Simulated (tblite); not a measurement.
**CH3F2NSi: polarizability calculation**

The run: polarizability calculation of CH3F2NSi. Method and program: GFN2-xTB, R-SCC (tblite 0.8.0).

The geometry comes from this level: GFN2-xTB.

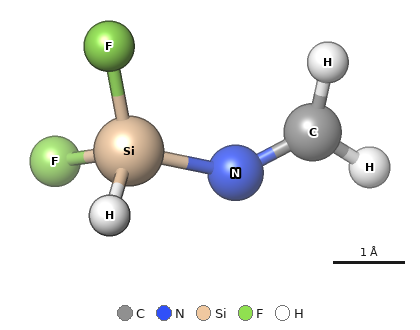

Fig. 1: The structure as given in the input (ball-and-stick view, seen at a tilt). Bond lengths as drawn: C–H 1.09 Å, C–N 1.25 Å, F–Si 1.59 to 1.60 Å, H–Si 1.44 Å and N–Si 1.71 Å.

## Results in brief

| quantity | value |
| --- | --- |
| outcome | converged |
| total energy | −17.894875 hartree |
| basis functions | 28 |
| largest force | 0.028 eV/Å |
| HOMO | −10.72 eV |
| LUMO | −8.04 eV |
| dipole moment | 2.94 D |
| hardware | 1 thread of Intel Xeon @ 2.50GHz (Skylake/Cascade Lake), 189 GiB of memory available, shared host |
| peak memory | 0.068 GiB |

## The input (run.py)
```python
import json
import numpy as np
from tblite.interface import Calculator
from tblite.library import ffi
from tblite.interface import symbols_to_numbers

symbols = list(map(str, np.loadtxt("start.xyz", skiprows=2, usecols=0, dtype=str, ndmin=1)))
numbers = np.array(symbols_to_numbers(symbols))
positions = np.loadtxt("start.xyz", skiprows=2, usecols=(1, 2, 3), ndmin=2) / 0.52917721

def dipole(field):
    tb = Calculator("GFN2-xTB", numbers, positions, charge=0, uhf=0)
    tb.set("verbosity", 0)
    tb.set("accuracy", 0.01)
    tb.add("electric-field", ffi.new("double[3]", list(field)))
    return tb.singlepoint()

F = 0.001  # field step, atomic units
wfn = dipole([0.0, 0.0, 0.0])
alpha = np.array([(dipole(F * v).get('dipole') - dipole(-F * v).get('dipole')) / (2 * F) for v in np.eye(3)])
print(f"E = {wfn.get('energy'):.8f} Eh")
print("polarizability tensor (bohr^3)")
for row in alpha:
    print("".join(f"{v:12.4f}" for v in row))
w = np.linalg.eigvalsh((alpha + alpha.T) / 2)
print("principal values", np.round(w, 3), " isotropic %.3f" % w.mean())
out = {k: np.asarray(wfn.get(k)).tolist() for k in ("energy", "gradient", "charges", "dipole", "orbital-energies", "orbital-occupations")}
out.update(symbols=symbols, positions=(positions * 0.529177210903).tolist(), alpha=alpha.tolist())
json.dump(out, open("results.json", "w"))
```

## File start.xyz
```
8
start geometry
C      0.405900     1.532840     0.097030
N     -0.271650     0.535390     0.417460
Si    -0.408860    -1.098090    -0.059140
F      0.736950    -1.677590    -1.020670
F     -0.182770    -1.946540     1.269510
H      0.228410     2.476320     0.608380
H      1.186570     1.535490    -0.668680
H     -1.694540    -1.357810    -0.643890
```

Command:
```bash
python run.py
```

## Log
```
E = -17.89487475 Eh
polarizability tensor (bohr^3)
     24.1108      6.3751     -1.6381
      6.3753     41.8192      0.6701
     -1.6381      0.6700     23.5426
principal values [20.883 24.713 43.876]  isotropic 29.824
```

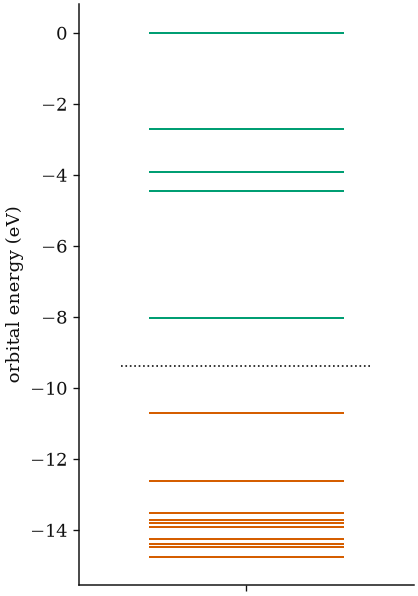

Fig. 2: Orbital energies near the frontier; the dotted line parts filled from empty levels, and levels within 0.02 eV of each other stand side by side. Highest filled −10.72 eV, lowest empty −8.04 eV, 2.68 eV apart.

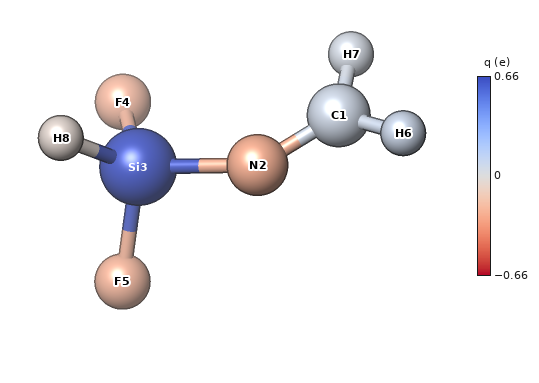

Fig. 3: Mulliken charges, as the colour of each atom (ball-and-stick view, seen at a tilt; atoms are numbered from 1 in the order of the input). By element: C +0.06, N −0.25, Si +0.63, F −0.26 to −0.25 and H −0.04 to +0.07 e.

The tblite run behind this (8 atoms in its input) took 0.43 s of wall time on one thread of Intel Xeon at 2.5 GHz (Skylake/Cascade Lake). The machine was shared, so the time is rough.
